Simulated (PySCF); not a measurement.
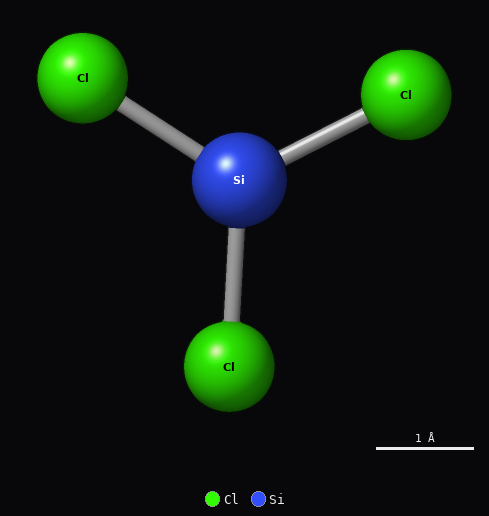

**Figure 1.** The structure (ball-and-stick view, seen on its broad side).

**Run report: SiCl₃ (charge +1), property calculation**

- system: SiCl₃, charge +1
- method: HF/ADZP, RHF (PySCF 2.14.0)

The geometry comes from this level: PBE0-D4/def2-TZVP.

What the program printed
```
WARN: Even tempered Gaussians are generated as DF auxbasis for  Cl Si

converged SCF energy = -1667.29217828353
E = -1667.2921782835 Eh
**** MO energy ****
MO #1   energy= -105.089559515896  occ= 2
MO #2   energy= -105.089558997775  occ= 2
MO #3   energy= -105.089555617583  occ= 2
MO #4   energy= -69.1862021043676  occ= 2
MO #5   energy= -10.8205918420551  occ= 2
MO #6   energy= -10.8205898330093  occ= 2
MO #7   energy= -10.8205811876471  occ= 2
MO #8   energy= -8.28850371113906  occ= 2
MO #9   energy= -8.28850208343328  occ= 2
MO #10  energy= -8.28849771846036  occ= 2
MO #11  energy= -8.28565333903278  occ= 2
MO #12  energy= -8.28565272958779  occ= 2
MO #13  energy= -8.28564956936974  occ= 2
MO #14  energy= -8.28535612117653  occ= 2
MO #15  energy= -8.2853555273715   occ= 2
MO #16  energy= -8.28535235152752  occ= 2
MO #17  energy= -6.52540597307734  occ= 2
MO #18  energy= -4.63239351910762  occ= 2
MO #19  energy= -4.63221236566407  occ= 2
MO #20  energy= -4.63221231610522  occ= 2
MO #21  energy= -1.39743469455845  occ= 2
MO #22  energy= -1.35107294770146  occ= 2
MO #23  energy= -1.35106962141423  occ= 2
MO #24  energy= -0.930924388667847 occ= 2
MO #25  energy= -0.81744088685051  occ= 2
MO #26  energy= -0.817437736988821 occ= 2
MO #27  energy= -0.764475184219445 occ= 2
MO #28  energy= -0.727902492675383 occ= 2
MO #29  energy= -0.727900860498633 occ= 2
MO #30  energy= -0.712518364938765 occ= 2
MO #31  energy= -0.71251527768415  occ= 2
MO #32  energy= -0.690227789512459 occ= 2
MO #33  energy= -0.179387795543925 occ= 0
MO #34  energy= -0.150477236002829 occ= 0
MO #35  energy= -0.0648033795366195 occ= 0
MO #36  energy= -0.0631251719013715 occ= 0
MO #37  energy= -0.0631245433746232 occ= 0
MO #38  energy= -0.0513519990506478 occ= 0
MO #39  energy= -0.0244255449269969 occ= 0
MO #40  energy= -0.0244230437455239 occ= 0
MO #41  energy= -0.0153430905116368 occ= 0
MO #42  energy= -0.00188917697081756 occ= 0
MO #43  energy= -0.0018884029482196 occ= 0
MO #44  energy= 0.0134053860203653 occ= 0
MO #45  energy= 0.0134123695425992 occ= 0
MO #46  energy= 0.0358269758448735 occ= 0
MO #47  energy= 0.046011854709804  occ= 0
MO #48  energy= 0.0460120610509238 occ= 0
MO #49  energy= 0.0481990081157356 occ= 0
MO #50  energy= 0.0547277498555568 occ= 0
MO #51  energy= 0.0547307644349238 occ= 0
MO #52  energy= 0.0820229245225036 occ= 0
MO #53  energy= 0.1012317164057    occ= 0
MO #54  energy= 0.101232444605438  occ= 0
MO #55  energy= 0.207748126452627  occ= 0
MO #56  energy= 0.207750282821394  occ= 0
MO #57  energy= 0.235591664313306  occ= 0
MO #58  energy= 0.24786551446709   occ= 0
MO #59  energy= 0.247867676851812  occ= 0
MO #60  energy= 0.263142516859858  occ= 0
MO #61  energy= 0.263148287603859  occ= 0
MO #62  energy= 0.268851907129364  occ= 0
MO #63  energy= 0.288563429309882  occ= 0
MO #64  energy= 0.338085509447799  occ= 0
MO #65  energy= 0.343035123328725  occ= 0
MO #66  energy= 0.343042151847685  occ= 0
MO #67  energy= 0.368088530419162  occ= 0
MO #68  energy= 0.373061980513566  occ= 0
MO #69  energy= 0.373065001770862  occ= 0
MO #70  energy= 0.427927112742918  occ= 0
MO #71  energy= 0.427933506234307  occ= 0
MO #72  energy= 0.428479759555996  occ= 0
MO #73  energy= 0.443405960225339  occ= 0
MO #74  energy= 0.531624595394363  occ= 0
MO #75  energy= 0.531627520023235  occ= 0
MO #76  energy= 0.538518955394488  occ= 0
MO #77  energy= 0.538522608469763  occ= 0
MO #78  energy= 0.598629996585464  occ= 0
MO #79  energy= 0.6026410978098    occ= 0
MO #80  energy= 0.618631154630787  occ= 0
MO #81  energy= 0.663318248782522  occ= 0
MO #82  energy= 0.672161471824622  occ= 0
MO #83  energy= 0.672170583364098  occ= 0
MO #84  energy= 0.692432412050187  occ= 0
MO #85  energy= 0.692438534879342  occ= 0
MO #86  energy= 0.767276923798317  occ= 0
MO #87  energy= 0.767278665911618  occ= 0
MO #88  energy= 0.845635299229677  occ= 0
MO #89  energy= 0.845643676135516  occ= 0
MO #90  energy= 1.16805907258363   occ= 0
MO #91  energy= 1.16806327000508   occ= 0
MO #92  energy= 1.17038677094201   occ= 0
MO #93  energy= 1.17602507894977   occ= 0
MO #94  energy= 1.17661637627338   occ= 0
MO #95  energy= 1.17662457650243   occ= 0
MO #96  energy= 1.18534441801436   occ= 0
MO #97  energy= 1.19269466233299   occ= 0
MO #98  energy= 1.22843219199886   occ= 0
MO #99  energy= 1.22843859954849   occ= 0
MO #100 energy= 1.25654591746777   occ= 0
MO #101 energy= 1.25654694872227   occ= 0
MO #102 energy= 1.3028807204077    occ= 0
MO #103 energy= 1.32589759261832   occ= 0
MO #104 energy= 1.32590401497117   occ= 0
MO #105 energy= 1.47022635557978   occ= 0
MO #106 energy= 1.47023066280322   occ= 0
MO #107 energy= 1.50268872326467   occ= 0
MO #108 energy= 2.62057689983473   occ= 0
MO #109 energy= 2.82115167079185   occ= 0
MO #110 energy= 2.82115366111037   occ= 0
MO #111 energy= 2.82938672499598   occ= 0
MO #112 energy= 2.83029211679096   occ= 0
MO #113 energy= 2.87070449346317   occ= 0
MO #114 energy= 2.89299880269157   occ= 0
MO #115 energy= 2.89300530476979   occ= 0
MO #116 energy= 2.96351853354278   occ= 0
MO #117 energy= 2.96352308424455   occ= 0
MO #118 energy= 3.23561219967382   occ= 0
MO #119 energy= 3.23561849847033   occ= 0
MO #120 energy= 5.66258799223525   occ= 0
MO #121 energy= 9.98802268644849   occ= 0
MO #122 energy= 9.98802588788314   occ= 0
MO #123 energy= 10.0593217629595   occ= 0
MO #124 energy= 28.1810198130755   occ= 0
MO #125 energy= 107.462046117381   occ= 0
MO #126 energy= 123.602235077714   occ= 0
MO #127 energy= 123.602237503764   occ= 0
MO #128 energy= 123.662115524953   occ= 0
MO #129 energy= 500.503325815401   occ= 0
MO #130 energy= 892.809322581016   occ= 0
MO #131 energy= 892.809324912212   occ= 0
MO #132 energy= 892.875275495647   occ= 0
 ** Mulliken atomic charges  **
charge of    0Cl =     -0.07822
charge of    1Si =      1.23464
charge of    2Cl =     -0.07821
charge of    3Cl =     -0.07821

WARN: System has nonzero charge 1; the dipole moment is origin-dependent.
Location of origin: [0. 0. 0.]

Dipole moment(X, Y, Z, Debye):  0.00004, -0.00047, -0.00050
Traceless quadrupole moment (Debye*A):

IAO charges [-0.1147  1.3439 -0.1146 -0.1146]
```

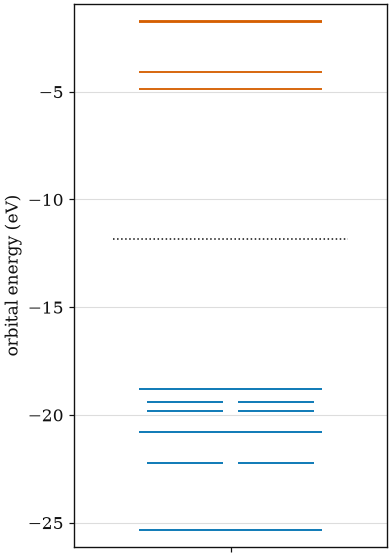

**Figure 2.** Orbital energies near the frontier; the dotted line parts filled from empty levels, and levels within 0.02 eV of each other stand side by side. Highest filled −18.78 eV, lowest empty −4.88 eV, 13.90 eV apart.

This output came from the following input.

Input file (run.py)
```python
import numpy
from pyscf import gto, scf, lo

mol = gto.Mole()
mol.atom = 'Cl -1.556000 -0.622300 0.990900; Si -0.000000 -0.000100 -0.000100; Cl 1.772000 -0.669600 0.449500; Cl -0.216000 1.292000 -1.440300'
mol.verbose = 3
mol.basis = 'adzp'
mol.charge = 1
mol.max_memory = 1860
mol.build()

mf = mol.RHF()
mf = mf.density_fit()
mf.diis_space = 12
mf.kernel()

e_tot = mf.e_tot
print('E = %.10f Eh' % e_tot)
mf.analyze()
quad = mf.quad_moment()
occ = mf.mo_coeff[:, mf.mo_occ > 0]
iaos = lo.vec_lowdin(lo.iao.iao(mol, occ), mf.get_ovlp())
c = iaos.T @ mf.get_ovlp() @ occ
pop_iao, q_iao = scf.hf.mulliken_pop(lo.iao.reference_mol(mol), (c * mf.mo_occ[mf.mo_occ > 0]) @ c.T, numpy.eye(c.shape[0]), verbose=0)
print('IAO charges', numpy.round(q_iao, 4))
```

Run as:
```bash
OMP_NUM_THREADS=1 python run.py
```

Key numbers

- outcome: converged
- total energy: −1667.292178 hartree
- basis functions: 132
- HOMO: −18.78 eV
- LUMO: −4.88 eV
- hardware: 1 thread of Intel Xeon (Sapphire Rapids), 16 GiB of memory available, shared host
- wall time: 2.2 s
- peak memory: 0.26 GiB

Remarks

Settings noted for this run: tied set to false; diis_space set to 12. Also noted for this run: dipole of an ion depends on the origin.
